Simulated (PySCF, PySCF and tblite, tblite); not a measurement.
# C3H10ClGaS: a path driven as pyramidal inversion, and NMR exchange, part 2 of 2

PySCF and tblite. Atoms count from 0.

### Step 7. Shieldings, saddle of leg 1: PBE0/pcSseg-1

What the job is given:

```
{"job": {"kind": "nmr", "xc": "PBE0", "basis": "pcSseg-1", "pop": false}, "charge": 0, "multiplicity": 1}
C     -2.386947     1.415726    -0.106080
S     -0.808713     0.551557     0.208385
C     -1.296502    -1.154408    -0.159504
Ga     1.688491     0.228924     0.929654
C      2.545057    -0.465040    -0.752174
Cl     3.931512    -0.461043     0.450801
H     -3.143523     1.032442     0.571214
H     -2.205609     2.466905     0.087138
H     -2.675788     1.265878    -1.141445
H     -1.606153    -1.228675    -1.198211
H     -2.101920    -1.453167     0.505531
H     -0.417387    -1.772991     0.015402
H      1.867218     1.708669     1.303585
H      1.265979    -0.819383     1.982246
H      2.477828    -1.490246    -1.120998
H      2.866459     0.174850    -1.575544
```

The log of the run:

```text
coarse grid: 60312 points
cycle   1  E = -2902.5177875272  dE = -2.420e-01  |g| = 9.451e-01  |ddm| = 3.547e+00
cycle   2  E = -2902.4938531364  dE =  2.393e-02  |g| = 1.052e+00  |ddm| = 8.961e-01
cycle   3  E = -2902.5875139337  dE = -9.366e-02  |g| = 8.376e-02  |ddm| = 5.289e-01
cycle   4  E = -2902.5884020136  dE = -8.881e-04  |g| = 2.164e-02  |ddm| = 9.719e-02
cycle   5  E = -2902.5885324661  dE = -1.305e-04  |g| = 5.229e-03  |ddm| = 3.229e-02
cycle   6  E = -2902.5885386878  dE = -6.222e-06  |g| = 1.486e-03  |ddm| = 5.553e-03
final grid: 124128 points
cycle   7  E = -2902.5885852795  dE =  2.598e-07  |g| = 1.851e-03  |ddm| = 3.116e-03
cycle   8  E = -2902.5885845870  dE =  6.924e-07  |g| = 2.458e-03  |ddm| = 3.459e-03
cycle   9  E = -2902.5885861667  dE = -1.580e-06  |g| = 1.182e-04  |ddm| = 2.030e-03
cycle  10  E = -2902.5885861700  dE = -3.321e-09  |g| = 2.685e-05  |ddm| = 1.297e-04
cycle  11  E = -2902.5885861701  dE = -1.014e-10  |g| = 3.083e-06  |ddm| = 1.914e-05
converged SCF energy = -2902.5885861701

GIAO shielding tensors (ppm)
atom      isotropic    diamagn.    paramagn.     s11        s22        s33       span
  0 C      161.609     250.226     -88.617    145.297    152.343    187.188     41.891
  1 S      599.799    1060.845    -461.046    468.944    554.510    775.944    307.000
  2 C      162.336     253.649     -91.313    140.481    160.580    185.946     45.465
  3 Ga    1591.820    2635.875   -1044.055   1399.749   1479.847   1895.864    496.115
  4 C      150.454     252.936    -102.482    118.546    137.425    195.390     76.843
  5 Cl    1014.625    1144.614    -129.989    888.473   1069.224   1086.177    197.705
  6 H       29.408      29.395       0.013     23.930     27.038     37.257     13.327
  7 H       29.338      29.764      -0.426     23.994     26.758     37.262     13.268
  8 H       29.419      30.026      -0.607     23.887     27.199     37.172     13.284
  9 H       29.631      32.026      -2.395     25.075     26.711     37.107     12.032
 10 H       29.544      31.158      -1.614     24.538     26.833     37.263     12.725
 11 H       29.390      32.242      -2.852     23.205     29.858     35.108     11.904
 12 H       27.481      28.357      -0.876     19.610     24.028     38.804     19.193
 13 H       27.410      28.230      -0.820     19.587     24.740     37.902     18.315
 14 H       28.621      30.788      -2.168     23.516     26.950     35.395     11.879
 15 H       28.552      30.340      -1.788     23.118     26.810     35.729     12.610
```

Run time: 27 s. Hardware: 1 thread of Intel Xeon Platinum 8488C, shared host; peak memory 1 GiB.

Key values: HOMO -6.84 eV, LUMO -0.27 eV; dipole 4.86 D.

### Step 8. Shieldings, end: PBE0/pcSseg-1

What the job is given:

```
{"job": {"kind": "nmr", "xc": "PBE0", "basis": "pcSseg-1", "pop": false}, "charge": 0, "multiplicity": 1}
C     -1.944104     1.284496     0.123861
S     -0.936274     0.314928    -1.030225
C     -1.349729    -1.359372    -0.470083
Ga     1.188694     0.574492     0.413206
C      2.580886    -0.533334    -0.507312
Cl     3.529672     0.096957     0.931689
H     -1.595100     1.131404     1.146363
H     -1.824461     2.327774    -0.155425
H     -2.983064     0.987350     0.018009
H     -2.420186    -1.509165    -0.573697
H     -1.034978    -1.496357     0.564704
H     -0.813760    -2.048722    -1.116546
H      1.262231     2.111319     0.318880
H      0.530441    -0.044203     1.678402
H      2.651283    -1.621198    -0.451088
H      3.128875    -0.201726    -1.390838
```

The log of the run:

```text
coarse grid: 60312 points
cycle   1  E = -2902.5369729085  dE = -2.377e-01  |g| = 9.342e-01  |ddm| = 3.560e+00
cycle   2  E = -2902.5148611269  dE =  2.211e-02  |g| = 1.031e+00  |ddm| = 8.851e-01
cycle   3  E = -2902.6049899481  dE = -9.013e-02  |g| = 8.601e-02  |ddm| = 5.328e-01
cycle   4  E = -2902.6059246731  dE = -9.347e-04  |g| = 1.948e-02  |ddm| = 9.762e-02
cycle   5  E = -2902.6060281680  dE = -1.035e-04  |g| = 2.775e-03  |ddm| = 2.884e-02
cycle   6  E = -2902.6060297877  dE = -1.620e-06  |g| = 9.782e-04  |ddm| = 3.951e-03
final grid: 124128 points
cycle   7  E = -2902.6060644538  dE =  1.071e-07  |g| = 1.270e-03  |ddm| = 2.871e-03
cycle   8  E = -2902.6060639953  dE =  4.585e-07  |g| = 1.841e-03  |ddm| = 2.790e-03
cycle   9  E = -2902.6060648656  dE = -8.703e-07  |g| = 1.087e-04  |ddm| = 1.639e-03
cycle  10  E = -2902.6060648687  dE = -3.044e-09  |g| = 1.586e-05  |ddm| = 1.212e-04
cycle  11  E = -2902.6060648687  dE = -5.639e-11  |g| = 3.911e-06  |ddm| = 1.763e-05
converged SCF energy = -2902.6060648687

GIAO shielding tensors (ppm)
atom      isotropic    diamagn.    paramagn.     s11        s22        s33       span
  0 C      162.801     252.209     -89.408    146.279    153.846    188.278     41.999
  1 S      601.448    1058.496    -457.048    464.285    588.101    751.959    287.674
  2 C      160.012     252.669     -92.657    144.231    148.753    187.052     42.822
  3 Ga    1563.262    2636.940   -1073.678   1397.257   1479.850   1812.678    415.421
  4 C      155.724     253.960     -98.235    121.951    145.960    199.262     77.311
  5 Cl     986.890    1145.473    -158.583    868.299   1014.351   1078.020    209.722
  6 H       29.369      30.470      -1.101     23.875     29.874     34.356     10.481
  7 H       29.600      29.800      -0.201     24.660     26.160     37.979     13.319
  8 H       29.876      29.360       0.517     24.327     27.003     38.299     13.972
  9 H       29.688      29.826      -0.138     24.056     26.855     38.155     14.099
 10 H       29.296      31.013      -1.717     24.177     29.741     33.971      9.794
 11 H       29.611      30.892      -1.281     24.655     26.766     37.413     12.758
 12 H       27.630      29.215      -1.585     19.469     24.846     38.577     19.108
 13 H       27.916      29.052      -1.136     20.603     25.780     37.364     16.761
 14 H       28.776      31.017      -2.241     23.846     26.897     35.585     11.738
 15 H       28.740      30.390      -1.650     23.335     26.880     36.003     12.668
```

Run time: 29 s. Hardware: 1 thread of Intel Xeon Platinum 8488C, shared host; peak memory 1 GiB.

Key values: HOMO -7.04 eV, LUMO 0.20 eV; dipole 4.54 D.

### Step 9. The path in numbers

What the job is given:

```
{"job": {"smiles": "C[S+](C)[GaH2-][CH2]Cl", "charge": 0, "mult": 1, "motion": "inversion", "what": "onium", "atoms": [1], "drives": [{"terms": [["t", [3, 0, 2, 1], 0.3333333333333333], ["t", [0, 2, 3, 1], 0.3333333333333333], ["t", [2, 3, 0, 1], 0.3333333333333333]], "neg": true, "n": 8}], "study": "path", "level": {"kind": "nmr", "xc": "PBE0", "basis": "pcSseg-1"}, "fields": [60, 90, 360], "first": 0, "seed": 239, "kind": "path"}, "charge": 0, "multiplicity": 1}
C     -1.488235     1.363690    -0.147374
S     -1.226754     0.063618     1.088903
C     -1.422615    -1.402724     0.039510
Ga     1.347270     0.186491     0.995410
C      1.782821    -0.170392    -0.944232
Cl     3.450408     0.096029    -0.231384
H     -2.489983     1.267226    -0.555125
H     -1.387536     2.313621     0.370869
H     -0.736670     1.286348    -0.933161
H     -0.741250    -1.344617    -0.807946
H     -2.454784    -1.462722    -0.292679
H     -1.179665    -2.264958     0.654807
H      1.417640     1.656516     1.448847
H      1.604242    -0.970989     1.975395
H      1.820001    -1.166114    -1.392467
H      1.697510     0.557920    -1.754213
```

The log of the run:

```text
stationary points (kcal/mol above the start)
  n  kind          group   xTB      DFT    lowest mode
  0  minimum      C1       0.00     0.00      -5.0
  1  saddle       C1       7.71    10.98    -114.0
  2  minimum      C1      -0.92    -0.56      34.9

GFN2-xTB energies: T/K, barrier G, reaction G (kcal/mol), k forward, k back (1/s)
 150.00     7.60    -0.61       26.7       3.47
 200.00     7.75    -0.49    1.4e+04   4.04e+03
 250.00     7.93    -0.38   6.05e+05   2.82e+05
 298.15     8.12    -0.27   6.94e+06   4.42e+06
 350.00     8.34    -0.15   4.55e+07   3.67e+07
 400.00     8.56    -0.03   1.76e+08   1.69e+08
 500.00     9.03     0.19   1.18e+09   1.43e+09

PBE0/pcSseg-1 + D3(BJ) energies: T/K, barrier G, reaction G (kcal/mol), k forward, k back (1/s)
 150.00    10.87    -0.25   0.000455   0.000197
 200.00    11.03    -0.14       3.71       2.64
 250.00    11.21    -0.02        833        799
 298.15    11.39     0.09   2.77e+04   3.22e+04
 350.00    11.61     0.21   4.11e+05   5.56e+05
 400.00    11.83     0.32   2.87e+06   4.31e+06
 500.00    12.30     0.55   4.36e+07   7.59e+07
```

Barriers by level (kcal/mol; entropies in cal/(mol K)). Zero-point and thermal terms come from xTB in every row. ΔG‡ leaves symmetry out; the rate counts one path; effective ΔG‡, where given, is the barrier that would give that rate by Eyring's equation alone:

| level | ΔE‡ | with zero-point | ΔH‡ | ΔS‡ | ΔG‡ (298 K) | ΔE of reaction | k at 298 K (1/s) | effective ΔG‡ |
| --- | --- | --- | --- | --- | --- | --- | --- | --- |
| GFN2-xTB | 7.71 | 7.31 | 6.97 | -3.9 | 8.12 | -0.92 | 6.9e+06 | 8.12 |
| PBE0/pcSseg-1 + D3(BJ) | 10.99 | 10.58 | 10.24 | -3.9 | 11.39 | -0.56 | 2.8e+04 | 11.39 |

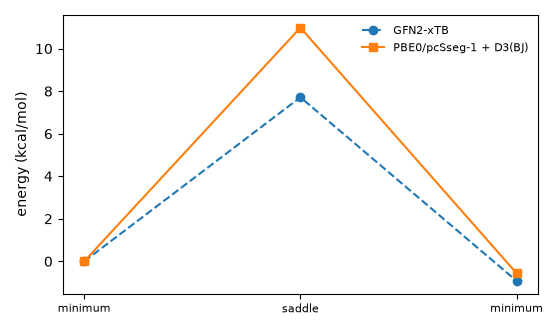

The xTB stationary points, at both levels.

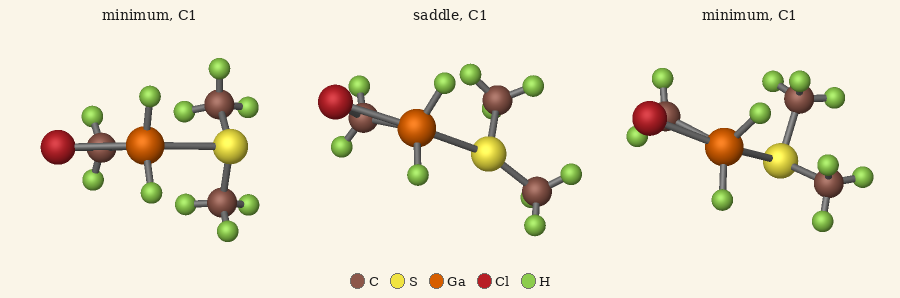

The stationary points in order.

Sites that the driver pairs across this motion, and where their lines would merge (no couplings; faster rotations or exchange between molecules can average them sooner):

| nucleus | sites: shielding (ppm) | proton frequency (MHz) | spread (Hz) | coalescence (K) | lines at 298 K |
| --- | --- | --- | --- | --- | --- |
| 13C | C2: 162.0; C2 (end): 160.0 | 360 | 178 | 241 | – |
| 13C | C4: 157.5; C4 (end): 155.7 | 360 | 163 | 240 | – |
| 13C | C0: 161.5; C0 (end): 162.8 | 360 | 120 | 237 | – |
| 1H | H13: 27.62; H13 (end): 27.92 | 360 | 107 | 236 | – |
| 1H | H9, H10, H11: 29.67; H9, H10, H11 (end): 29.53 | 360 | 49 | 228 | – |
| 1H | H12: 27.70; H12 (end): 27.63 | 360 | 24 | 221 | – |
| 1H | H14: 28.73; H14 (end): 28.78 | 360 | 16 | 217 | – |
| 1H | H15: 28.71; H15 (end): 28.74 | 360 | 12 | 214 | – |

Rows that set an atom against itself at the end compare its shielding in the two forms.

### Step 10. Results

The summary covers parts 1 to 2.

| quantity | value |
| --- | --- |
| barrier (PBE0/pcSseg-1 + D3(BJ)) | ΔE‡ 11.0, ΔG‡(298 K) 11.4 kcal/mol |
| barrier (GFN2-xTB) | ΔE‡ 7.7 kcal/mol |
| rate at 298 K | 2.8e+04 s⁻¹ |
| end of the path | -0.6 kcal/mol from the start |

What this shows: DFT puts the top 11.0 kcal/mol above the start (xTB: 7.7); the rate from the DFT barrier is 2.8e+04 s⁻¹ at 298 K. An error of 1.4 kcal/mol changes that rate tenfold.
